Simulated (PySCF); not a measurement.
# C₂H₉NSi₂: core binding energies at several levels of theory

Aim: compute the core binding energies of C₂H₉NSi₂ (`C1N[SiH2]C[SiH2]1`) at several levels, and see how far they spread and what each costs.

Programs: PySCF 2.14.0, with density-fitted response routines of our own. Each step states its level of theory. These are calculated values for one molecule in the gas phase, unless marked as measured. Atoms are numbered from 0 throughout.

**1. The starting structure**

14 atoms, charge 0, multiplicity 1; geometry from: GFN2-xTB. The atoms were then displaced at random by about 0.01 Å, so the start is not that level's minimum.

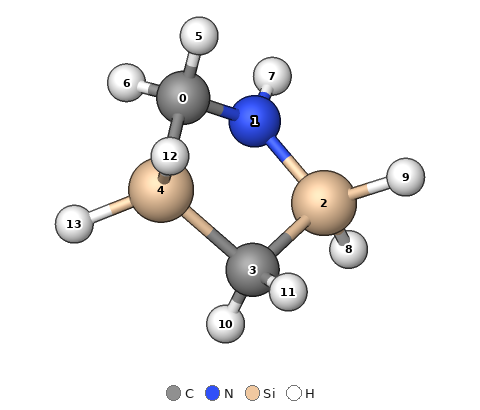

As it starts; carbon grey, nitrogen blue, silicon light orange, hydrogen white, atoms numbered; sticks join atoms by distance.

**2. Optimising the geometry at PBE0-D3(BJ)/def2-SVP**

What the job is given:

```
{"job": {"xc": "PBE0", "basis": "def2-SVP", "d3": "d3bj", "grid": 1, "shake": 0.01, "kind": "geom"}, "charge": 0, "multiplicity": 1}
C     -1.447160    -0.200800    -0.266130
N     -0.857210     1.129060    -0.172820
Si     0.720790     1.339350     0.412820
C      1.466230    -0.390830     0.049390
Si    -0.087190    -1.505600    -0.221230
H     -2.191320    -0.323380     0.541750
H     -2.031290    -0.233820    -1.201740
H     -1.499280     1.897880    -0.174640
H      1.360160     2.429060    -0.327670
H      0.852460     1.631400     1.872980
H      2.046210    -0.374130    -0.829850
H      2.074740    -0.750860     0.864320
H     -0.354950    -2.404220     0.902810
H     -0.059340    -2.258200    -1.457740
```

On the command line:

```sh
> OMP_NUM_THREADS=1 python probes_run.py task.json out
```

One launch serves the whole session: the jobs run in the order shown.

The program printed:

```text
step   0  E = -714.70464417  max force = 0.039402
step   1  E = -714.71219685  max force = 0.006239
step   2  E = -714.71241856  max force = 0.001271
step   3  E = -714.71243988  max force = 0.000422
step   4  E = -714.71244835  max force = 0.000588
step   5  E = -714.71246123  max force = 0.000691
step   6  E = -714.71247554  max force = 0.000893
step   7  E = -714.71249203  max force = 0.000678
step   8  E = -714.71250453  max force = 0.000246
optimisation converged
```

Wall time 77 s (1 thread of Arm Neoverse N1, shared host); peak memory 0.5 GiB.

The steps of the relaxation:

| step | energy from step 0 (eV) | largest force component (eV/Å) |
| --- | --- | --- |
| 0 | 0.0000 | 2.0261 |
| 1 | -0.2055 | 0.3208 |
| 2 | -0.2116 | 0.0654 |
| 3 | -0.2121 | 0.0217 |
| 4 | -0.2124 | 0.0302 |
| 5 | -0.2127 | 0.0355 |
| 6 | -0.2131 | 0.0459 |
| 7 | -0.2136 | 0.0349 |
| 8 | -0.2139 | 0.0126 |

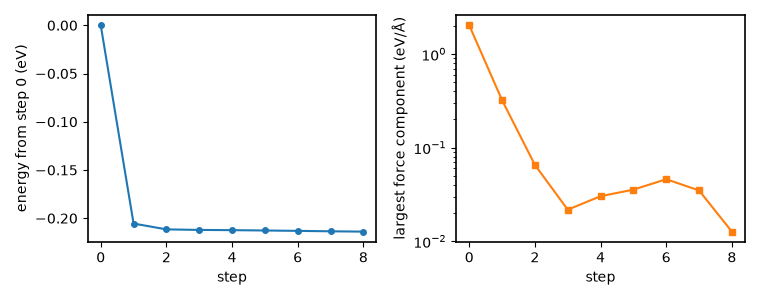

Energy and largest force along the relaxation.

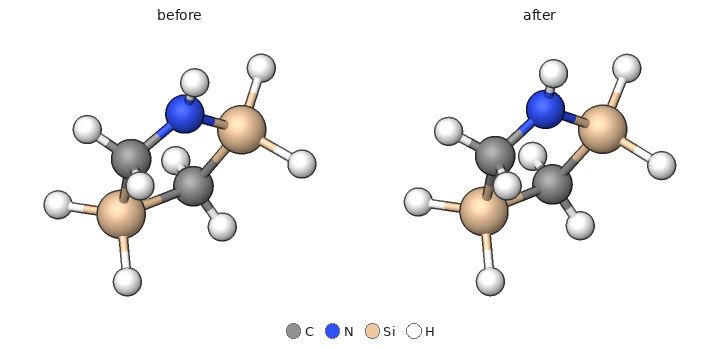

The geometry before (left) and after (right).

Distances of close pairs at the start and the end, largest changes first:

| bond | before (Å) | after (Å) | change (Å) |
| --- | --- | --- | --- |
| C3–H10 | 1.053 | 1.102 | +0.049 |
| Si4–H13 | 1.448 | 1.496 | +0.048 |
| N1–Si2 | 1.696 | 1.737 | +0.041 |
| C3–Si4 | 1.931 | 1.891 | -0.040 |
| Si2–C3 | 1.919 | 1.884 | -0.035 |
| C0–Si4 | 1.885 | 1.918 | +0.033 |
| Si4–H12 | 1.464 | 1.496 | +0.032 |
| Si2–H8 | 1.464 | 1.496 | +0.032 |

The next job starts from the end point, and lists it.

| at the end point | value |
| --- | --- |
| point group (found at 0.08 Å tolerance) | C1 |
| rotational constants (GHz, main isotopes) | 4.625, 2.934, 1.943 |
| dipole moment (D) | 0.69 |

**3. X-ray photoelectron lines: SCAN, X2C**

What the job is given:

```
{"job": {"kind": "xps"}, "charge": 0, "multiplicity": 1}
C     -1.040616    -0.270480    -0.221078
N     -0.371017     1.019144    -0.239046
Si     1.240036     1.160735     0.395341
C      1.907818    -0.558168     0.008877
Si     0.342885    -1.598396    -0.206394
H     -1.708430    -0.414020     0.652300
H     -1.669754    -0.406338    -1.119545
H     -0.979348     1.823418    -0.345658
H      1.948921     2.289596    -0.284344
H      1.336533     1.412265     1.875198
H      2.475228    -0.531701    -0.935625
H      2.569344    -0.952853     0.794285
H      0.153661    -2.554756     0.928632
H      0.352313    -2.385189    -1.478516
```

Method: delta-SCF UKS SCAN, pcX-2 on the ionised atom, pcseg-1 elsewhere, spin-free X2C.

The program printed:

```text
ground state, core basis on atom 0 (C), 154 functions
  cycle   1  E = -716.35369771  |g| = 5.93e-01
  cycle   2  E = -716.21462540  |g| = 9.22e-01
  cycle   3  E = -716.43826575  |g| = 1.10e-01
  cycle   4  E = -716.44089035  |g| = 4.96e-02
  cycle   5  E = -716.44150128  |g| = 1.23e-02
  cycle   6  E = -716.44154336  |g| = 2.48e-03
  cycle   7  E = -716.44154699  |g| = 8.68e-04
  cycle   8  E = -716.44154343  |g| = 2.25e-04
  E(ground) = -716.51229513 Eh
hole in C 1s of atom 0
  cycle   1  E = -705.17827075  |g| = 1.51e+00
  cycle   2  E = -704.17333978  |g| = 2.02e+00
  cycle   3  E = -705.69881147  |g| = 3.48e-01
  cycle   4  E = -705.74418789  |g| = 1.39e-01
  cycle   5  E = -705.75205924  |g| = 6.97e-02
  cycle   6  E = -705.75429444  |g| = 1.15e-02
  cycle   7  E = -705.75436072  |g| = 6.42e-03
  cycle   8  E = -705.75438662  |g| = 3.00e-03
  cycle   9  E = -705.75439273  |g| = 1.50e-03
  cycle  10  E = -705.75439444  |g| = 4.86e-04
  E(ion) = -705.82307188 Eh   <S^2> = 0.7715   hole on atom = 1.000   binding energy = 290.869 eV
ground state, core basis on atom 1 (N), 154 functions
  cycle   1  E = -716.45486444  |g| = 7.39e-02
  cycle   2  E = -716.45480069  |g| = 2.60e-02
  cycle   3  E = -716.45471544  |g| = 3.31e-02
  cycle   4  E = -716.45493906  |g| = 3.70e-03
  cycle   5  E = -716.45494227  |g| = 6.35e-04
  cycle   6  E = -716.45494339  |g| = 1.07e-04
  E(ground) = -716.52408547 Eh
hole in N 1s of atom 1
  cycle   1  E = -700.88709206  |g| = 1.87e+00
  cycle   2  E = -700.12035322  |g| = 2.15e+00
  cycle   3  E = -701.54266092  |g| = 3.99e-01
  cycle   4  E = -701.59440803  |g| = 1.14e-01
  cycle   5  E = -701.59984733  |g| = 5.45e-02
  cycle   6  E = -701.60142030  |g| = 1.07e-02
  cycle   7  E = -701.60148365  |g| = 3.53e-03
  cycle   8  E = -701.60148946  |g| = 1.47e-03
  cycle   9  E = -701.60149127  |g| = 6.81e-04
  cycle  10  E = -701.60148983  |g| = 1.73e-04
  E(ion) = -701.66929798 Eh   <S^2> = 0.7656   hole on atom = 1.000   binding energy = 404.219 eV
ground state, core basis on atom 2 (Si), 165 functions
  cycle   1  E = -716.53921941  |g| = 2.88e-01
  cycle   2  E = -716.53928124  |g| = 4.06e-02
  cycle   3  E = -716.53925661  |g| = 3.23e-02
  cycle   4  E = -716.53942516  |g| = 9.11e-03
  cycle   5  E = -716.53944227  |g| = 1.54e-03
  cycle   6  E = -716.53944397  |g| = 2.34e-04
  E(ground) = -716.56890186 Eh
hole in Si 1s of atom 2
  cycle   1  E = -647.61765684  |g| = 4.35e+00
  cycle   2  E = -647.61689106  |g| = 2.19e+00
  cycle   3  E = -648.27555496  |g| = 8.05e-01
  cycle   4  E = -648.62879451  |g| = 3.05e-01
  cycle   5  E = -648.66448529  |g| = 1.59e-01
  cycle   6  E = -648.67666302  |g| = 3.53e-02
  cycle   7  E = -648.67713910  |g| = 1.37e-02
  cycle   8  E = -648.67723163  |g| = 5.48e-03
  cycle   9  E = -648.67724977  |g| = 9.55e-04
  cycle  10  E = -648.67724882  |g| = 3.55e-04
  E(ion) = -648.71474247 Eh   <S^2> = 0.7522   hole on atom = 1.000   binding energy = 1846.406 eV
hole in Si 2p of atom 2
  cycle   1  E = -712.27822170  |g| = 1.24e+00
  cycle   2  E = -712.07632887  |g| = 1.17e+00
  cycle   3  E = -712.55297448  |g| = 2.91e-01
  cycle   4  E = -712.59757627  |g| = 1.23e-01
  cycle   5  E = -712.60302429  |g| = 6.23e-02
  cycle   6  E = -712.60500075  |g| = 1.00e-02
  cycle   7  E = -712.60503521  |g| = 6.02e-03
  cycle   8  E = -712.60505528  |g| = 8.76e-04
  cycle   9  E = -712.60505539  |g| = 3.12e-04
  E(ion) = -712.64574784 Eh   <S^2> = 0.7519   hole on atom = 1.003   binding energy = 106.754 eV
  2p3/2 = 106.530 eV   2p1/2 = 107.154 eV
ground state, core basis on atom 3 (C), 154 functions
  cycle   1  E = -716.44108622  |g| = 6.13e-02
  cycle   2  E = -716.44106442  |g| = 2.75e-02
  cycle   3  E = -716.44116973  |g| = 2.04e-02
  cycle   4  E = -716.44127623  |g| = 4.57e-03
  cycle   5  E = -716.44128197  |g| = 4.45e-04
  E(ground) = -716.51260684 Eh
hole in C 1s of atom 3
  cycle   1  E = -705.21167354  |g| = 1.51e+00
  cycle   2  E = -704.44488448  |g| = 1.86e+00
  cycle   3  E = -705.74327173  |g| = 3.47e-01
  cycle   4  E = -705.78294724  |g| = 1.71e-01
  cycle   5  E = -705.79523018  |g| = 6.84e-02
  cycle   6  E = -705.79732312  |g| = 1.12e-02
  cycle   7  E = -705.79737176  |g| = 6.57e-03
  cycle   8  E = -705.79739417  |g| = 1.75e-03
  cycle   9  E = -705.79739643  |g| = 7.78e-04
  cycle  10  E = -705.79739857  |g| = 2.39e-04
  E(ion) = -705.86697667 Eh   <S^2> = 0.7679   hole on atom = 1.000   binding energy = 289.682 eV
ground state, core basis on atom 4 (Si), 165 functions
  cycle   1  E = -716.53537705  |g| = 2.86e-01
  cycle   2  E = -716.53543847  |g| = 3.44e-02
  cycle   3  E = -716.53540493  |g| = 2.68e-02
  cycle   4  E = -716.53552156  |g| = 7.81e-03
  cycle   5  E = -716.53553950  |g| = 9.10e-04
  cycle   6  E = -716.53554013  |g| = 1.84e-04
  E(ground) = -716.56497162 Eh
hole in Si 1s of atom 4
  cycle   1  E = -647.61699468  |g| = 4.35e+00
  cycle   2  E = -647.42527282  |g| = 2.25e+00
  cycle   3  E = -648.14565996  |g| = 9.22e-01
  cycle   4  E = -648.62831762  |g| = 3.30e-01
  cycle   5  E = -648.66718612  |g| = 1.79e-01
  cycle   6  E = -648.68221138  |g| = 3.02e-02
  cycle   7  E = -648.68262050  |g| = 1.02e-02
  cycle   8  E = -648.68266463  |g| = 5.44e-03
  cycle   9  E = -648.68268092  |g| = 1.12e-03
  cycle  10  E = -648.68268114  |g| = 2.47e-04
  E(ion) = -648.71967165 Eh   <S^2> = 0.7523   hole on atom = 1.000   binding energy = 1846.165 eV
hole in Si 2p of atom 4
  cycle   1  E = -712.27632295  |g| = 1.24e+00
  cycle   2  E = -712.07821615  |g| = 1.15e+00
  cycle   3  E = -712.55998558  |g| = 2.73e-01
  cycle   4  E = -712.60092620  |g| = 1.11e-01
  cycle   5  E = -712.60539766  |g| = 5.80e-02
  cycle   6  E = -712.60707176  |g| = 7.17e-03
  cycle   7  E = -712.60708240  |g| = 5.59e-03
  cycle   8  E = -712.60709958  |g| = 1.02e-03
  cycle   9  E = -712.60710181  |g| = 3.08e-04
  E(ion) = -712.64730455 Eh   <S^2> = 0.7524   hole on atom = 1.003   binding energy = 106.605 eV
  2p3/2 = 106.402 eV   2p1/2 = 107.025 eV
```

Wall time 75 s (1 thread of Arm Neoverse N1, shared host); peak memory 0.65 GiB.

Binding energies by hole, beside the orbital energy of the ground state; the difference holds orbital relaxation and, for a density functional, its self-interaction error:

| hole | stands for | environment | ΔSCF (eV; 2p as the shell's mean) | −ε (eV) | ⟨S²⟩ |
| --- | --- | --- | --- | --- | --- |
| C1s on C0 | C0 | sp3 CH2 bonded to N and Si | 290.87 | 274.1 | 0.771 |
| N1s on N1 | N1 | nitrogen bonded to C, Si, H, in a 5-membered ring | 404.22 | 385.5 | 0.766 |
| Si1s on Si2 | Si2 | silicon bonded to C, N, 2 H, in a 5-membered ring | 1846.41 | 1793.3 | 0.752 |
| Si2p on Si2 | Si2 | silicon bonded to C, N, 2 H, in a 5-membered ring | 106.74 | 96.0 | 0.752 |
| C1s on C3 | C3 | sp3 CH2 bonded to 2 Si | 289.68 | 273.2 | 0.768 |
| Si1s on Si4 | Si4 | silicon bonded to 2 C, 2 H, in a 5-membered ring | 1846.16 | 1793.2 | 0.752 |
| Si2p on Si4 | Si4 | silicon bonded to 2 C, 2 H, in a 5-membered ring | 106.61 | 96.0 | 0.752 |

With the spin-orbit splitting: Si2 2p3/2 106.53, 2p1/2 107.15 eV; Si4 2p3/2 106.40, 2p1/2 107.03 eV. The table gives each 2p level as the mean over the whole 2p shell (two parts 2p3/2, one part 2p1/2), which differs a little from the single hole in the log.

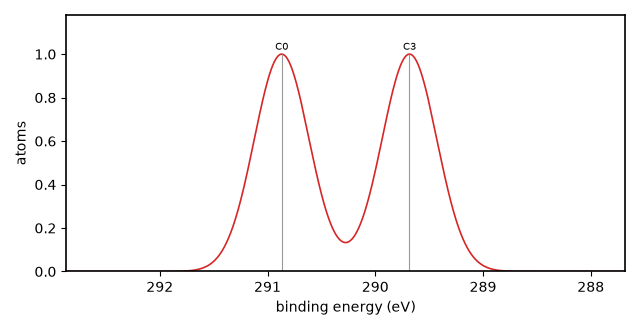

The C1s photoelectron lines, weighted by the number of atoms. Lines are broadened to a width of 0.60 eV (Gaussian).

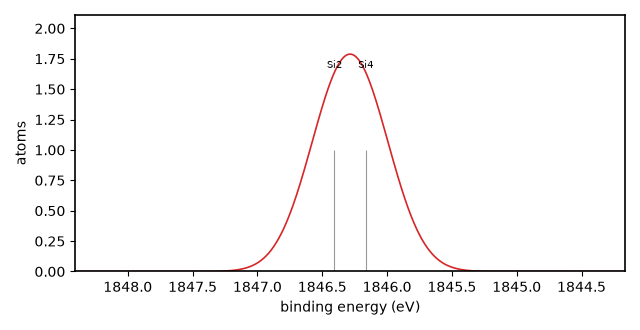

The Si1s photoelectron lines, weighted by the number of atoms. Lines are broadened to a width of 0.60 eV (Gaussian).

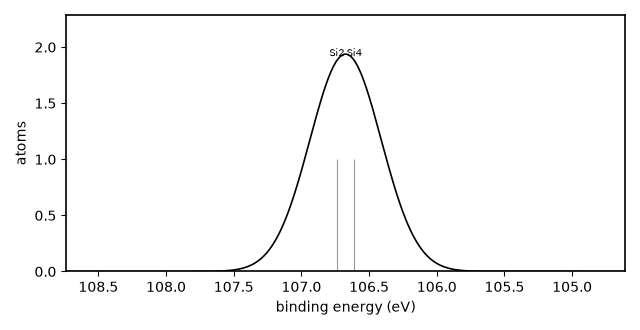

The Si2p photoelectron lines, weighted by the number of atoms. Lines are broadened to a width of 0.60 eV (Gaussian).

**4. Core-electron binding energies: B3LYP, X2C**

The job, as its differences from that of step 3:

```diff
@@ -1,2 +1,2 @@
-{"job": {"kind": "xps"}, "charge": 0, "multiplicity": 1}
+{"job": {"kind": "xps", "xc": "B3LYP"}, "charge": 0, "multiplicity": 1}
 C     -1.040616    -0.270480    -0.221078
```

Method: delta-SCF UKS B3LYP, pcX-2 on the ionised atom, pcseg-1 elsewhere, spin-free X2C.

The program printed:

```text
ground state, core basis on atom 0 (C), 154 functions
  cycle   1  E = -716.50227038  |g| = 5.00e-01
  cycle   2  E = -716.43534140  |g| = 7.16e-01
  cycle   3  E = -716.56176769  |g| = 7.53e-02
  cycle   4  E = -716.56284926  |g| = 3.63e-02
  cycle   5  E = -716.56315426  |g| = 6.58e-03
  cycle   6  E = -716.56316532  |g| = 1.45e-03
  cycle   7  E = -716.56316335  |g| = 2.94e-04
  E(ground) = -716.56276828 Eh
hole in C 1s of atom 0
  cycle   1  E = -705.30565233  |g| = 1.52e+00
  cycle   2  E = -704.60849660  |g| = 1.87e+00
  cycle   3  E = -705.84062796  |g| = 2.77e-01
  cycle   4  E = -705.87126720  |g| = 6.98e-02
  cycle   5  E = -705.87316824  |g| = 3.25e-02
  cycle   6  E = -705.87371347  |g| = 4.44e-03
  cycle   7  E = -705.87372585  |g| = 1.61e-03
  cycle   8  E = -705.87372690  |g| = 9.27e-04
  cycle   9  E = -705.87372723  |g| = 4.66e-04
  E(ion) = -705.87328339 Eh   <S^2> = 0.7606   hole on atom = 1.000   binding energy = 290.876 eV
ground state, core basis on atom 1 (N), 154 functions
  cycle   1  E = -716.57549898  |g| = 5.40e-02
  cycle   2  E = -716.57542005  |g| = 2.81e-02
  cycle   3  E = -716.57545080  |g| = 2.53e-02
  cycle   4  E = -716.57557754  |g| = 2.49e-03
  cycle   5  E = -716.57558018  |g| = 3.15e-04
  E(ground) = -716.57514461 Eh
hole in N 1s of atom 1
  cycle   1  E = -701.01813980  |g| = 1.88e+00
  cycle   2  E = -700.41241110  |g| = 2.08e+00
  cycle   3  E = -701.68973087  |g| = 3.13e-01
  cycle   4  E = -701.72230125  |g| = 6.97e-02
  cycle   5  E = -701.72413458  |g| = 2.93e-02
  cycle   6  E = -701.72457778  |g| = 4.74e-03
  cycle   7  E = -701.72458910  |g| = 1.43e-03
  cycle   8  E = -701.72459036  |g| = 5.56e-04
  cycle   9  E = -701.72459178  |g| = 2.67e-04
  E(ion) = -701.72424934 Eh   <S^2> = 0.7588   hole on atom = 1.000   binding energy = 404.113 eV
ground state, core basis on atom 2 (Si), 165 functions
  cycle   1  E = -716.63406834  |g| = 1.67e-01
  cycle   2  E = -716.63414962  |g| = 4.37e-02
  cycle   3  E = -716.63419347  |g| = 3.05e-02
  cycle   4  E = -716.63434888  |g| = 1.05e-02
  cycle   5  E = -716.63437114  |g| = 1.03e-03
  cycle   6  E = -716.63437179  |g| = 9.78e-05
  E(ground) = -716.63402617 Eh
hole in Si 1s of atom 2
  cycle   1  E = -647.75002843  |g| = 4.39e+00
  cycle   2  E = -647.99588225  |g| = 2.06e+00
  cycle   3  E = -648.59165374  |g| = 6.60e-01
  cycle   4  E = -648.79222563  |g| = 2.66e-01
  cycle   5  E = -648.82176124  |g| = 1.16e-01
  cycle   6  E = -648.82807052  |g| = 1.41e-02
  cycle   7  E = -648.82813528  |g| = 7.46e-03
  cycle   8  E = -648.82816605  |g| = 9.89e-04
  cycle   9  E = -648.82816617  |g| = 2.63e-04
  E(ion) = -648.82787931 Eh   <S^2> = 0.7517   hole on atom = 1.000   binding energy = 1845.099 eV
hole in Si 2p of atom 2
  cycle   1  E = -712.38029373  |g| = 1.23e+00
  cycle   2  E = -712.32921385  |g| = 1.05e+00
  cycle   3  E = -712.68527009  |g| = 2.11e-01
  cycle   4  E = -712.70657380  |g| = 9.59e-02
  cycle   5  E = -712.71003110  |g| = 4.08e-02
  cycle   6  E = -712.71084737  |g| = 5.47e-03
  cycle   7  E = -712.71086191  |g| = 1.57e-03
  cycle   8  E = -712.71086352  |g| = 3.58e-04
  E(ion) = -712.71056294 Eh   <S^2> = 0.7522   hole on atom = 1.002   binding energy = 106.763 eV
  2p3/2 = 106.541 eV   2p1/2 = 107.160 eV
ground state, core basis on atom 3 (C), 154 functions
  cycle   1  E = -716.56286773  |g| = 4.45e-02
  cycle   2  E = -716.56285217  |g| = 2.18e-02
  cycle   3  E = -716.56292177  |g| = 1.57e-02
  cycle   4  E = -716.56298443  |g| = 2.80e-03
  cycle   5  E = -716.56298753  |g| = 4.34e-04
  E(ground) = -716.56285900 Eh
hole in C 1s of atom 3
  cycle   1  E = -705.34049496  |g| = 1.52e+00
  cycle   2  E = -704.75301997  |g| = 1.78e+00
  cycle   3  E = -705.88614990  |g| = 2.68e-01
  cycle   4  E = -705.91354910  |g| = 8.96e-02
  cycle   5  E = -705.91663031  |g| = 4.01e-02
  cycle   6  E = -705.91735758  |g| = 5.17e-03
  cycle   7  E = -705.91736902  |g| = 2.42e-03
  cycle   8  E = -705.91737317  |g| = 8.26e-04
  cycle   9  E = -705.91737367  |g| = 3.27e-04
  E(ion) = -705.91725673 Eh   <S^2> = 0.7600   hole on atom = 1.000   binding energy = 289.682 eV
ground state, core basis on atom 4 (Si), 165 functions
  cycle   1  E = -716.63001452  |g| = 1.64e-01
  cycle   2  E = -716.63009733  |g| = 3.63e-02
  cycle   3  E = -716.63013534  |g| = 2.26e-02
  cycle   4  E = -716.63022051  |g| = 6.30e-03
  cycle   5  E = -716.63023125  |g| = 8.18e-04
  cycle   6  E = -716.63023196  |g| = 1.55e-04
  E(ground) = -716.62989852 Eh
hole in Si 1s of atom 4
  cycle   1  E = -647.75022747  |g| = 4.39e+00
  cycle   2  E = -648.04204692  |g| = 2.03e+00
  cycle   3  E = -648.63191656  |g| = 6.06e-01
  cycle   4  E = -648.80894662  |g| = 2.09e-01
  cycle   5  E = -648.83181063  |g| = 6.98e-02
  cycle   6  E = -648.83403180  |g| = 1.42e-02
  cycle   7  E = -648.83411044  |g| = 4.82e-03
  cycle   8  E = -648.83412184  |g| = 1.00e-03
  cycle   9  E = -648.83412198  |g| = 2.01e-04
  E(ion) = -648.83382615 Eh   <S^2> = 0.7519   hole on atom = 1.000   binding energy = 1844.825 eV
hole in Si 2p of atom 4
  cycle   1  E = -712.37912235  |g| = 1.23e+00
  cycle   2  E = -712.35533455  |g| = 1.02e+00
  cycle   3  E = -712.69538857  |g| = 1.68e-01
  cycle   4  E = -712.71087810  |g| = 6.53e-02
  cycle   5  E = -712.71257926  |g| = 3.28e-02
  cycle   6  E = -712.71310302  |g| = 3.18e-03
  cycle   7  E = -712.71310699  |g| = 1.65e-03
  cycle   8  E = -712.71310798  |g| = 3.80e-04
  E(ion) = -712.71281141 Eh   <S^2> = 0.7523   hole on atom = 1.002   binding energy = 106.589 eV
  2p3/2 = 106.389 eV   2p1/2 = 107.008 eV
```

Run time: 91 s. Hardware: 1 thread of Arm Neoverse N1, shared host; peak memory 0.73 GiB.

The holes in one table. −ε is the ground-state orbital energy:

| hole | stands for | environment | ΔSCF (eV; 2p as the shell's mean) | −ε (eV) | ⟨S²⟩ |
| --- | --- | --- | --- | --- | --- |
| C1s on C0 | C0 | sp3 CH2 bonded to N and Si | 290.88 | 277.4 | 0.761 |
| N1s on N1 | N1 | nitrogen bonded to C, Si, H, in a 5-membered ring | 404.11 | 389.2 | 0.759 |
| Si1s on Si2 | Si2 | silicon bonded to C, N, 2 H, in a 5-membered ring | 1845.10 | 1802.8 | 0.752 |
| Si2p on Si2 | Si2 | silicon bonded to C, N, 2 H, in a 5-membered ring | 106.75 | 98.6 | 0.752 |
| C1s on C3 | C3 | sp3 CH2 bonded to 2 Si | 289.68 | 276.5 | 0.760 |
| Si1s on Si4 | Si4 | silicon bonded to 2 C, 2 H, in a 5-membered ring | 1844.83 | 1802.7 | 0.752 |
| Si2p on Si4 | Si4 | silicon bonded to 2 C, 2 H, in a 5-membered ring | 106.60 | 98.6 | 0.752 |

With the spin-orbit splitting: Si2 2p3/2 106.54, 2p1/2 107.16 eV; Si4 2p3/2 106.39, 2p1/2 107.01 eV. The table gives each 2p level as the mean over the whole 2p shell (two parts 2p3/2, one part 2p1/2), which differs a little from the single hole in the log.

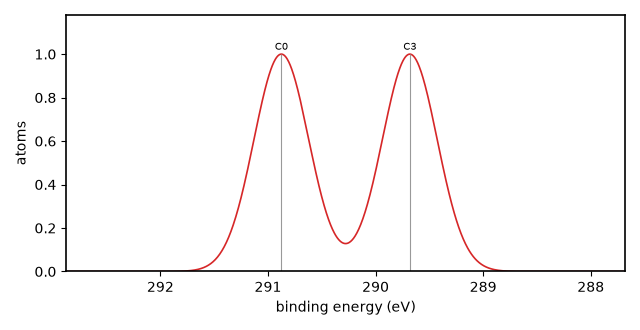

The C1s photoelectron lines, weighted by the number of atoms. Lines are broadened to a width of 0.60 eV (Gaussian).

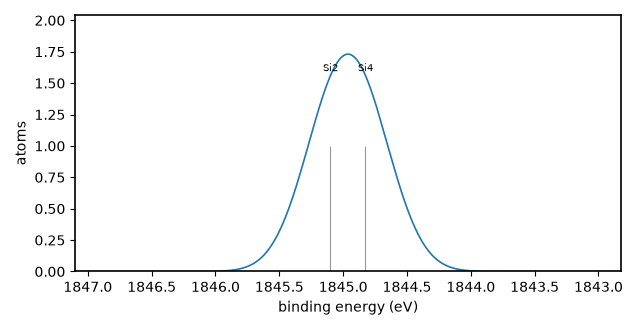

The Si1s photoelectron lines, weighted by the number of atoms. Lines are broadened to a width of 0.60 eV (Gaussian).

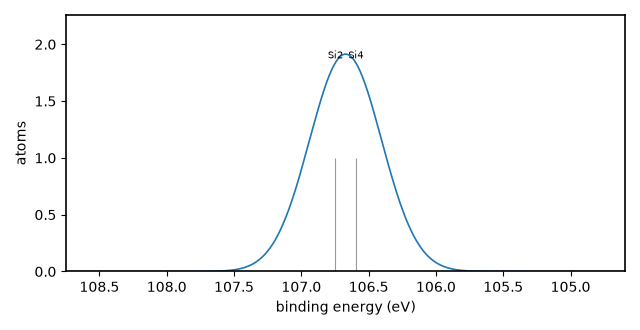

The Si2p photoelectron lines, weighted by the number of atoms. Lines are broadened to a width of 0.60 eV (Gaussian).

(Part 1 of 4 ends here.)
